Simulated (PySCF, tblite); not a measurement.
**C₅H₁₆BGeN: geometry, infrared bands and NMR shifts**

Wanted: the infrared bands and NMR shifts of C₅H₁₆BGeN (`[BH3-][N@@H+](C)[C@@H]1C[CH2][Ge@H]1[CH3]`), by calculation.

The runs use tblite 0.8.0 and PySCF 2.14.0, with density-fitted response routines of our own; the level of theory stands in each step. All values are computed, except where a source is named. Atoms are numbered from 0 throughout.

## 1. Starting geometry

24 atoms, charge 0, multiplicity 1; geometry from: force field or distance geometry start.

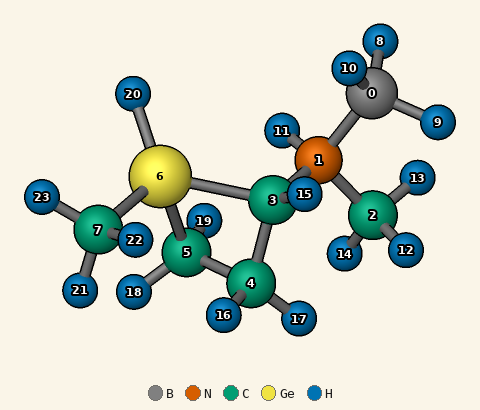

The starting geometry (boron grey, nitrogen orange, carbon teal, germanium yellow, hydrogen blue), atoms numbered.

## 2. Relaxing the molecule with GFN2-xTB

The job: settings as JSON, then the geometry in Å.

```
{"job": {"kind": "relax", "xc": "GFN2-xTB", "basis": "xTB"}, "charge": 0, "multiplicity": 1}
B     -1.996700    -1.449400     0.840400
N     -1.199900    -0.605800    -0.177100
C     -2.152300     0.318300    -0.739400
C     -0.108900     0.100700     0.458900
C      0.260600     1.322800    -0.323500
C      0.975800     0.490500    -1.351700
Ge     1.666700    -0.562200     0.137900
C      3.133300     0.373800     0.963900
H     -2.453200    -2.409000     0.298500
H     -2.957100    -0.778600     1.157800
H     -1.385900    -1.731300     1.802500
H     -0.873200    -1.303700    -0.891000
H     -2.392300     1.111000     0.022600
H     -3.086400    -0.268500    -0.936100
H     -1.853600     0.735300    -1.711100
H     -0.342800     0.260900     1.542700
H      1.002300     1.918900     0.268700
H     -0.574500     1.938600    -0.683000
H      1.838400     0.966800    -1.857700
H      0.381100    -0.132800    -2.011000
H      1.826900    -2.055800    -0.116300
H      3.425300     1.250900     0.335100
H      2.823100     0.796300     1.948100
H      4.031800    -0.268000     1.028200
```

The run is started by

```
OMP_NUM_THREADS=1 python probes_run.py task.json out
```

This one command runs all jobs of the session in turn.

Output:

```text
step      E/eV     max force
  0    -676.19574    3.408
  1    -676.63879    1.419
  2    -676.83457    1.256
  3    -677.05531    0.842
  4    -677.15136    0.568
  5    -677.21433    0.506
  6    -677.25743    0.474
  7    -677.30199    0.460
  8    -677.33666    0.387
  9    -677.36327    0.312
 10    -677.38164    0.291
 11    -677.39758    0.269
 12    -677.41540    0.384
 13    -677.43269    0.357
 14    -677.44621    0.222
 15    -677.45693    0.227
 16    -677.46723    0.204
 17    -677.47876    0.232
 18    -677.49232    0.260
 19    -677.50685    0.258
 20    -677.52102    0.238
 21    -677.53427    0.270
 22    -677.54705    0.229
 23    -677.56068    0.247
 24    -677.57540    0.243
 25    -677.59039    0.245
 26    -677.60600    0.267
 27    -677.62309    0.267
 28    -677.64282    0.296
 29    -677.66548    0.314
 30    -677.68722    0.322
 31    -677.70413    0.326
 32    -677.71711    0.243
 33    -677.72702    0.179
 34    -677.73461    0.188
 35    -677.74074    0.178
 36    -677.74523    0.162
 37    -677.74777    0.186
 38    -677.75081    0.140
 39    -677.75308    0.083
 40    -677.75490    0.103
 41    -677.75732    0.126
 42    -677.76053    0.147
 43    -677.76442    0.127
 44    -677.76838    0.134
 45    -677.77214    0.169
 46    -677.77613    0.176
 47    -677.78053    0.154
 48    -677.78471    0.155
 49    -677.78818    0.139
 50    -677.79097    0.113
 51    -677.79327    0.131
 52    -677.79526    0.109
 53    -677.79704    0.090
 54    -677.79887    0.092
 55    -677.80122    0.116
 56    -677.80431    0.143
 57    -677.80784    0.153
 58    -677.81127    0.157
 59    -677.81432    0.154
 60    -677.81706    0.149
 61    -677.81960    0.129
 62    -677.82225    0.174
 63    -677.82482    0.169
 64    -677.82793    0.168
 65    -677.83013    0.149
 66    -677.83307    0.128
 67    -677.83553    0.132
 68    -677.83824    0.127
 69    -677.84058    0.103
 70    -677.84255    0.125
 71    -677.84400    0.126
 72    -677.84581    0.125
 73    -677.84839    0.098
 74    -677.85101    0.111
 75    -677.85359    0.160
 76    -677.85597    0.169
 77    -677.85827    0.122
 78    -677.86011    0.074
 79    -677.86154    0.073
 80    -677.86264    0.088
 81    -677.86363    0.098
 82    -677.86467    0.066
 83    -677.86606    0.062
 84    -677.86675    0.074
 85    -677.86795    0.054
 86    -677.86871    0.060
 87    -677.86959    0.059
 88    -677.87058    0.088
 89    -677.87179    0.081
 90    -677.87304    0.066
 91    -677.87414    0.087
 92    -677.87520    0.103
 93    -677.87612    0.080
 94    -677.87710    0.075
 95    -677.87792    0.076
 96    -677.87921    0.119
 97    -677.88075    0.146
 98    -677.88258    0.114
 99    -677.88448    0.090
100    -677.88636    0.126
101    -677.88865    0.175
102    -677.89162    0.158
103    -677.89654    0.194
104    -677.89931    0.130
105    -677.90293    0.136
106    -677.90820    0.208
107    -677.91070    0.117
108    -677.91432    0.127
109    -677.91815    0.140
110    -677.92031    0.109
111    -677.92184    0.097
112    -677.92317    0.094
113    -677.92480    0.083
114    -677.92595    0.095
115    -677.92762    0.090
116    -677.92929    0.076
117    -677.93077    0.093
118    -677.93224    0.077
119    -677.93374    0.142
120    -677.93590    0.104
121    -677.93946    0.151
122    -677.94381    0.137
123    -677.94553    0.128
124    -677.94731    0.141
125    -677.94979    0.124
126    -677.95324    0.155
127    -677.95616    0.093
128    -677.95838    0.093
129    -677.95967    0.090
130    -677.96045    0.083
131    -677.96158    0.065
132    -677.96281    0.055
133    -677.96379    0.061
134    -677.96451    0.055
135    -677.96536    0.059
136    -677.96645    0.069
137    -677.96758    0.086
138    -677.96852    0.060
139    -677.96928    0.060
140    -677.96998    0.056
141    -677.97077    0.061
142    -677.97151    0.053
143    -677.97209    0.052
144    -677.97264    0.056
145    -677.97332    0.061
146    -677.97429    0.077
147    -677.97545    0.064
148    -677.97658    0.078
149    -677.97762    0.087
150    -677.97874    0.081
151    -677.98006    0.086
152    -677.98141    0.064
153    -677.98251    0.093
154    -677.98336    0.075
155    -677.98418    0.061
156    -677.98510    0.055
157    -677.98569    0.056
158    -677.98630    0.063
159    -677.98678    0.051
160    -677.98721    0.040
161    -677.98763    0.039
162    -677.98804    0.050
163    -677.98845    0.049
164    -677.98883    0.042
165    -677.98916    0.045
166    -677.98949    0.049
167    -677.98991    0.057
168    -677.99039    0.053
169    -677.99081    0.039
170    -677.99106    0.037
171    -677.99125    0.038
172    -677.99143    0.037
173    -677.99162    0.027
174    -677.99173    0.018
175    -677.99179    0.015
176    -677.99185    0.017
177    -677.99192    0.016
178    -677.99198    0.014
179    -677.99203    0.011
180    -677.99205    0.009
```

Step by step: (not every step is listed)

| step | energy from step 0 (eV) | largest force (eV/Å) |
| --- | --- | --- |
| 0 | 0.0000 | 3.4079 |
| 1 | -0.4430 | 1.4191 |
| 2 | -0.6388 | 1.2564 |
| 3 | -0.8596 | 0.8420 |
| 4 | -0.9556 | 0.5678 |
| 5 | -1.0186 | 0.5057 |
| 6 | -1.0617 | 0.4736 |
| 7 | -1.1063 | 0.4600 |
| 8 | -1.1409 | 0.3866 |
| 24 | -1.3797 | 0.2433 |
| 40 | -1.5592 | 0.1031 |
| 56 | -1.6086 | 0.1432 |
| 72 | -1.6501 | 0.1252 |
| 88 | -1.6748 | 0.0879 |
| 104 | -1.7036 | 0.1298 |
| 120 | -1.7402 | 0.1035 |
| 136 | -1.7707 | 0.0689 |
| 152 | -1.7857 | 0.0638 |
| 168 | -1.7947 | 0.0529 |
| 175 | -1.7961 | 0.0153 |
| 176 | -1.7961 | 0.0166 |
| 177 | -1.7962 | 0.0159 |
| 178 | -1.7962 | 0.0144 |
| 179 | -1.7963 | 0.0108 |
| 180 | -1.7963 | 0.0088 |

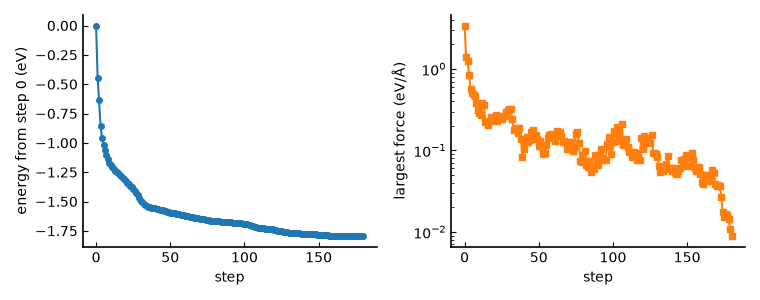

Energy and largest force along the relaxation.

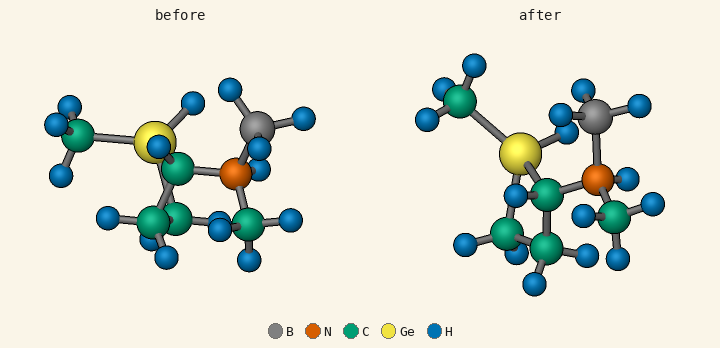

Before and after, at one scale.

Distances of close pairs at the start and the end, largest changes first:

| bond | before (Å) | after (Å) | change (Å) |
| --- | --- | --- | --- |
| C3–Ge6 | 1.922 | 2.014 | +0.091 |
| B0–N1 | 1.543 | 1.631 | +0.088 |
| C5–Ge6 | 1.950 | 2.016 | +0.065 |
| Ge6–C7 | 1.926 | 1.981 | +0.055 |
| C3–C4 | 1.497 | 1.540 | +0.043 |
| C2–H12 | 1.125 | 1.089 | -0.037 |
| C4–C5 | 1.504 | 1.538 | +0.035 |
| B0–H10 | 1.174 | 1.207 | +0.033 |

The end geometry stands in the next job.

## 3. Harmonic vibrations with GFN2-xTB

The job: settings as JSON, then the geometry in Å.

```
{"job": {"kind": "ir", "xc": "GFN2-xTB", "basis": "xTB"}, "charge": 0, "multiplicity": 1}
B     -1.404945    -1.352868     1.224480
N     -1.382882    -0.431270    -0.121326
C     -2.618506     0.326405    -0.288358
C     -0.199927     0.411886    -0.137384
C      0.129035     1.127875    -1.460832
C      1.667047     1.109580    -1.429853
Ge     1.630816    -0.426760    -0.125188
C      2.715375    -0.402702     1.531791
H     -2.340252    -2.084403     1.120640
H     -1.488079    -0.612101     2.154178
H     -0.354864    -1.948299     1.210376
H     -1.303624    -1.102883    -0.881324
H     -2.724981     1.007059     0.554837
H     -3.466201    -0.355727    -0.285312
H     -2.617376     0.901268    -1.217719
H     -0.303305     1.134638     0.675067
H     -0.297202     2.128727    -1.555594
H     -0.228181     0.524461    -2.299684
H      2.056530     2.013899    -0.965364
H      2.125574     1.014046    -2.410423
H      1.665411    -1.773642    -0.828509
H      2.698424     0.594617     1.962002
H      2.285015    -1.098136     2.244882
H      3.745362    -0.685906     1.336175
```

Output:

```text
mode    cm-1     km/mol
  1      72.2      7.59
  2      89.4      2.15
  3     101.6      0.07
  4     121.8      7.74
  5     135.3      3.51
  6     166.7     21.03
  7     212.4      0.94
  8     229.4      1.75
  9     265.2      1.40
 10     306.5     14.05
 11     327.2      0.94
 12     396.3     11.50
 13     442.4      7.55
 14     533.0     77.55
 15     559.0      4.03
 16     587.8    124.31
 17     604.4      4.90
 18     638.2     25.19
 19     702.3     60.04
 20     734.5     68.73
 21     770.2     71.59
 22     806.9    109.65
 23     883.3     51.75
 24     895.1     34.43
 25     899.4     26.46
 26     962.8      4.47
 27    1011.9      5.40
 28    1024.0      3.33
 29    1056.0     49.93
 30    1069.9     10.96
 31    1097.5     38.30
 32    1134.5     23.05
 33    1153.5     13.97
 34    1165.9    207.69
 35    1176.9      6.60
 36    1211.0      8.75
 37    1226.6      2.25
 38    1246.5     42.44
 39    1252.7     38.13
 40    1272.8      7.44
 41    1294.8      1.49
 42    1299.6      3.38
 43    1375.3     23.81
 44    1410.1      0.56
 45    1438.0      0.84
 46    1440.5      1.49
 47    1458.1      0.89
 48    1473.3      3.64
 49    1483.7     11.65
 50    1495.6      1.11
 51    1865.2    442.22
 52    2293.2    335.52
 53    2440.8    300.91
 54    2458.2    164.70
 55    2941.5      7.58
 56    2950.5     69.75
 57    2962.4     46.86
 58    2973.6     60.90
 59    2989.0     57.48
 60    3009.3     44.76
 61    3017.9      8.24
 62    3024.0     22.83
 63    3030.5     14.14
 64    3036.7     22.58
 65    3037.5      8.85
 66    3328.1      2.00
```

Which atoms move in the most intense modes:

| cm⁻¹ | km/mol | atoms |
| --- | --- | --- |
| 533 | 77.5 | H20 60 %, H18 11 % |
| 588 | 124.3 | H20 44 %, C7 15 %, Ge6 14 %, H21 13 % |
| 807 | 109.7 | H21 39 %, C7 16 %, H22 15 %, H20 15 % |
| 1166 | 207.7 | H10 28 %, H9 26 %, H8 19 %, B0 10 % |
| 1865 | 442.2 | H20 98 % |
| 2293 | 335.5 | H10 91 % |
| 2441 | 300.9 | H8 55 %, H9 35 % |
| 2458 | 164.7 | H9 57 %, H8 37 % |

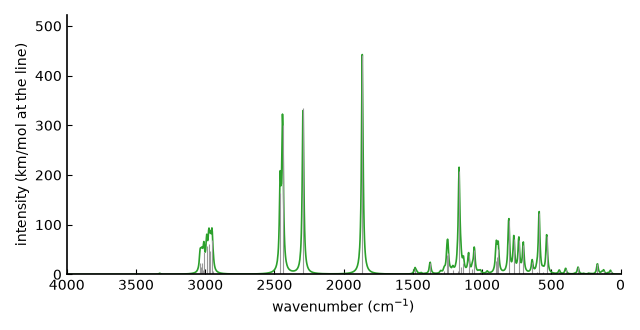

The infrared spectrum from these modes, unscaled. Lines are broadened to a width of 14 cm⁻¹ (Lorentzian).

## 4. NMR shieldings: PBE0/pcSseg-1

The job, as its differences from that of step 3:

```diff
@@ -1,2 +1,2 @@
-{"job": {"kind": "ir", "xc": "GFN2-xTB", "basis": "xTB"}, "charge": 0, "multiplicity": 1}
+{"job": {"kind": "nmr", "xc": "PBE0", "basis": "pcSseg-1"}, "charge": 0, "multiplicity": 1}
 B     -1.404945    -1.352868     1.224480
```

Level: GIAO PBE0/pcSseg-1 NMR shielding, non-relativistic, gas phase.

Output:

```text
coarse grid: 83168 points
cycle   1  E = -2355.7590786454  dE = -1.123e-02  |g| = 9.835e-01  |ddm| = 4.269e+00
cycle   2  E = -2355.7338163597  dE =  2.526e-02  |g| = 1.022e+00  |ddm| = 1.310e+00
cycle   3  E = -2355.8768202958  dE = -1.430e-01  |g| = 1.061e-01  |ddm| = 7.486e-01
cycle   4  E = -2355.8786834042  dE = -1.863e-03  |g| = 4.114e-02  |ddm| = 1.370e-01
cycle   5  E = -2355.8791448516  dE = -4.614e-04  |g| = 7.971e-03  |ddm| = 4.527e-02
cycle   6  E = -2355.8791588174  dE = -1.397e-05  |g| = 2.564e-03  |ddm| = 9.205e-03
cycle   7  E = -2355.8791603949  dE = -1.577e-06  |g| = 3.059e-04  |ddm| = 2.278e-03
final grid: 177232 points
cycle   8  E = -2355.8792445497  dE = -2.486e-07  |g| = 2.864e-04  |ddm| = 4.469e-03
cycle   9  E = -2355.8792445511  dE = -1.368e-09  |g| = 2.947e-04  |ddm| = 6.165e-04
cycle  10  E = -2355.8792445710  dE = -1.990e-08  |g| = 5.152e-05  |ddm| = 2.414e-04
cycle  11  E = -2355.8792445715  dE = -5.098e-10  |g| = 1.039e-05  |ddm| = 5.245e-05
converged SCF energy = -2355.8792445715

GIAO shielding tensors (ppm)
atom      isotropic    diamagn.    paramagn.     s11        s22        s33       span
  0 B      119.970     192.067     -72.098     99.071    107.735    153.104     54.033
  1 N      192.924     320.840    -127.916    166.667    198.198    213.908     47.241
  2 C      145.933     246.030    -100.097    120.901    130.171    186.727     65.826
  3 C      119.211     254.141    -134.931     76.292    122.966    158.373     82.081
  4 C      154.304     251.727     -97.423    138.039    152.372    172.502     34.464
  5 C      172.901     253.515     -80.614    153.991    174.509    190.205     36.214
  6 Ge    1354.089    2757.311   -1403.222   1235.459   1401.213   1425.593    190.134
  7 C      186.137     251.676     -65.539    178.741    184.451    195.217     16.476
  8 H       29.868      32.100      -2.232     26.483     27.947     35.175      8.692
  9 H       30.061      32.701      -2.640     26.671     28.783     34.729      8.058
 10 H       29.885      33.076      -3.190     25.296     29.358     35.001      9.704
 11 H       29.125      35.701      -6.576     24.029     27.420     35.925     11.895
 12 H       29.601      29.919      -0.318     26.344     27.269     35.190      8.846
 13 H       28.848      28.353       0.495     24.083     26.398     36.063     11.980
 14 H       29.199      29.968      -0.770     23.832     28.320     35.443     11.611
 15 H       28.709      36.322      -7.613     26.795     28.867     30.467      3.672
 16 H       29.123      31.946      -2.824     23.724     27.927     35.717     11.993
 17 H       30.100      33.839      -3.739     26.046     29.924     34.331      8.285
 18 H       30.475      31.774      -1.299     26.681     27.824     36.921     10.240
 19 H       30.306      30.810      -0.503     25.517     26.754     38.649     13.132
 20 H       26.560      30.863      -4.303     21.075     22.101     36.504     15.429
 21 H       31.012      31.136      -0.124     25.872     29.068     38.096     12.224
 22 H       30.587      30.530       0.057     25.065     28.515     38.181     13.116
 23 H       31.165      27.727       3.438     25.936     27.602     39.957     14.021
```

It took 81 s on 1 thread of Arm Neoverse V1, shared host; peak memory 1.2 GiB.

The references, computed at this level on geometries of the same kind, shield at (ppm): 1H TMS 31.72, 13C TMS 186.9, 15N NH3 267.7, 11B BF3·OEt2 100.1, 73Ge GeMe4 1331. Their shielding less the atom's gives the shift. The references are single molecules in the gas phase, so shifts against H2O, NH3, PH3, H3PO4 or CFCl3 are not on the usual liquid scales and can be off by tens of ppm. Atoms listed in one row are averaged.

| atoms | environment | σ (ppm) | δ (ppm) |
| --- | --- | --- | --- |
| C3 | sp3 CH bonded to Ge and N | 119.2 | 67.7 |
| C2 | methyl carbon bonded to N | 145.9 | 41.0 |
| C4 | sp3 CH2 in a ring | 154.3 | 32.6 |
| C5 | sp3 CH2 bonded to Ge | 172.9 | 14.0 |
| C7 | methyl carbon bonded to Ge | 186.1 | 0.8 |
| H20 | hydrogen on a germanium bonded to 3 C, in a 4-membered ring | 26.56 | 5.16 |
| H15 | hydrogen on an sp3 CH bonded to Ge and N | 28.71 | 3.01 |
| H16 | hydrogen on an sp3 CH2 in a ring | 29.12 | 2.59 |
| H11 | hydrogen on a donor nitrogen of a Lewis adduct | 29.12 | 2.59 |
| H12, H13, H14 | hydrogen on a methyl carbon bonded to N | 29.22 | 2.50 |
| H8, H9, H10 | hydrogen on a boron bonded to N | 29.94 | 1.78 |
| H17 | hydrogen on an sp3 CH2 in a ring | 30.10 | 1.62 |
| H19 | hydrogen on an sp3 CH2 bonded to Ge | 30.31 | 1.41 |
| H18 | hydrogen on an sp3 CH2 bonded to Ge | 30.48 | 1.24 |
| H21, H22, H23 | hydrogen on a methyl carbon bonded to Ge | 30.92 | 0.80 |
| B0 | boron bonded to N, 3 H | 120.0 | -19.9 |
| N1 | donor nitrogen of a Lewis adduct | 192.9 | 74.8 |
| Ge6 | germanium bonded to 3 C, H, in a 4-membered ring | 1354 | -23 |

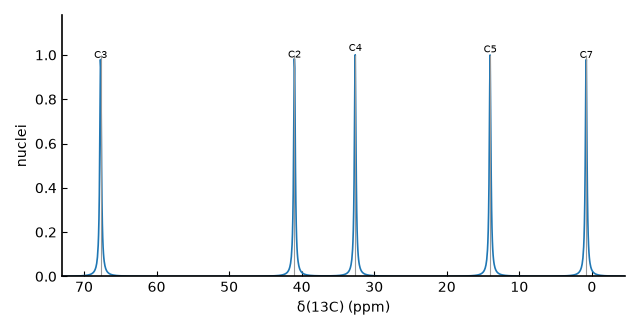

13C lines at the computed shifts, without couplings. Lines are broadened to a width of 0.27 ppm (Lorentzian).

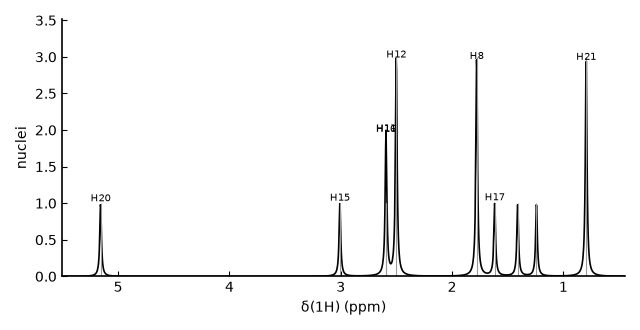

1H lines at the computed shifts, without couplings. Lines are broadened to a width of 0.02 ppm (Lorentzian).

The run also stored atomic charges by several schemes (e):

| atoms | Mulliken | IAO | Hirshfeld | ESP fit |
| --- | --- | --- | --- | --- |
| B0 | -0.08 | -0.39 | -0.10 | -0.13 |
| N1 | -0.47 | -0.13 | 0.00 | -0.16 |
| C2 | -0.09 | -0.31 | -0.04 | -0.25 |
| C3 | -0.34 | -0.25 | -0.05 | -0.18 |
| C4 | -0.15 | -0.27 | -0.08 | 0.13 |
| C5 | -0.44 | -0.51 | -0.16 | -0.62 |
| Ge6 | 0.57 | 0.75 | 0.39 | 0.67 |
| C7 | -0.54 | -0.67 | -0.19 | -0.75 |

IAO charges:

B0 -0.39; N1 -0.13; C2 -0.31; C3 -0.25; C4 -0.27; C5 -0.51; Ge6 0.75; C7 -0.67; H8 -0.02; H9 -0.03; H10 -0.04; H11 0.28; H12 0.16; H13 0.17; H14 0.14; H15 0.15; H16 0.14; H17 0.13; H18 0.14; H19 0.15; H20 -0.09; H21 0.16; H22 0.17; H23 0.16

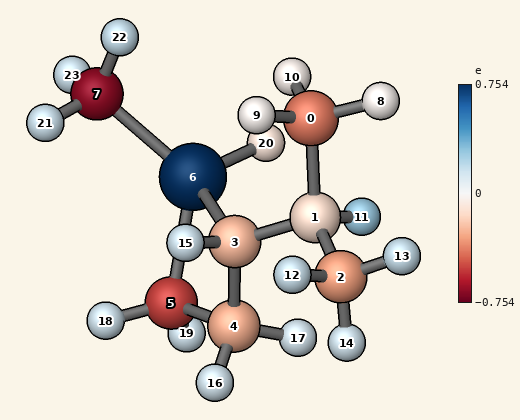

IAO charges, as colours on the atoms.

Mayer bond orders: B0–N1 0.62, N1–C2 0.93, N1–C3 0.87, C3–C4 0.96, C4–C5 1.00, C5–Ge6 0.95, Ge6–C7 1.02, Ge6–C3 0.85.

Ring of atoms C3, C4, C5, Ge6: NICS(0) -2.7, NICS(1) -2.1, NICS(1)zz 3.7 ppm (means of both faces).

## 5. Outcome

| quantity | value |
| --- | --- |
| strongest single infrared mode (GFN2-xTB) | 1865 cm⁻¹, 442 km/mol |
| zero-point energy (GFN2-xTB) | 125.9 kcal/mol |
| 13C shifts against TMS (PBE0/pcSseg-1) | 67.7, 41.0, 32.6, 14.0, 0.8 ppm |
| 1H shifts against TMS (PBE0/pcSseg-1, means over atoms taken as alike) | 5.16, 3.01, 2.59, 2.59, 2.50, 1.78, 1.62, 1.41, 1.24, 0.80 ppm |
| 11B shifts against BF3·OEt2 (PBE0/pcSseg-1) | -19.9 ppm |
| 15N shifts against NH3 (PBE0/pcSseg-1) | 74.8 ppm |
| 73Ge shifts against GeMe4 (PBE0/pcSseg-1) | -23 ppm |

The optimisation took 180 steps and gained 1.796 eV; among the close pairs (by a distance rule), C3–Ge6 changed most, from 1.922 to 2.014 Å. No mode is imaginary among the 66: a minimum at this level. The strongest single mode, at 1865 cm⁻¹, moves mainly H20. Unscaled tight-binding wavenumbers are off by several per cent, some by more. Its intensities can rank the bands wrongly. C3 (sp3 CH bonded to Ge and N) lies farthest downfield among carbon, at 67.7 ppm; deshielded by the electronegative neighbour. At PBE0/pcSseg-1: Shielding is most anisotropic at Ge6 (span 190 ppm, paramagnetic term -1403 ppm). Spin-orbit coupling is left out, which matters for shieldings and couplings at and beside the heavy atoms.
